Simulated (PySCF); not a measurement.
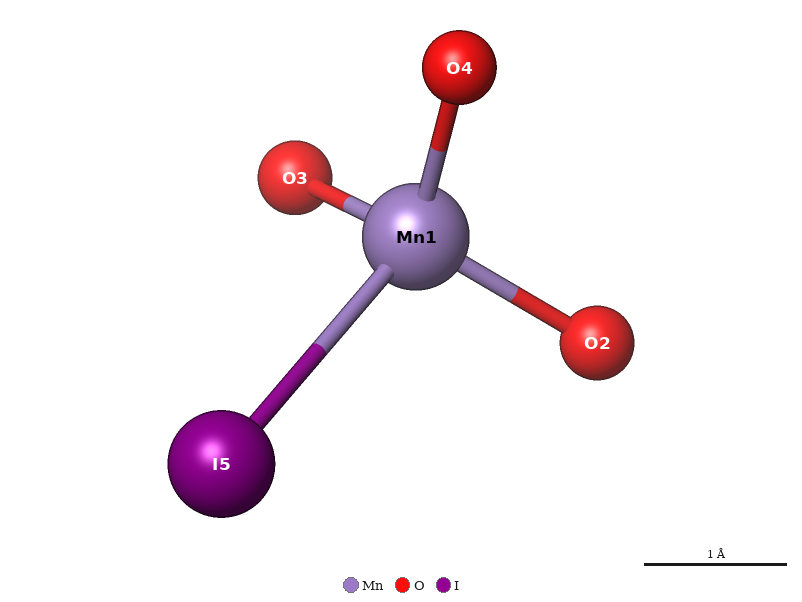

Orthographic view with a scale bar. Charge 0, singlet. The computed structure is the end point of a B3LYP/def2-SVP with core potentials optimisation.

Give an XYZ file in the frame of the picture: x to the right, y up, z towards the viewer, origin at the mean of the atomic positions.

```xyz
5
MnIO3
Mn   0.13   0.15  -0.12
O    1.41  -0.60  -0.55
O   -0.73   0.57  -1.35
O    0.44   1.35   0.81
I   -1.25  -1.46   1.21
```

The search tried a few shapes and spins; others may lie lower.

Run time: the run behind this (5 atoms in its input) took 1.7 min of wall time on 2 threads of Arm Neoverse N1. The host was shared with other jobs, which can slow a run.
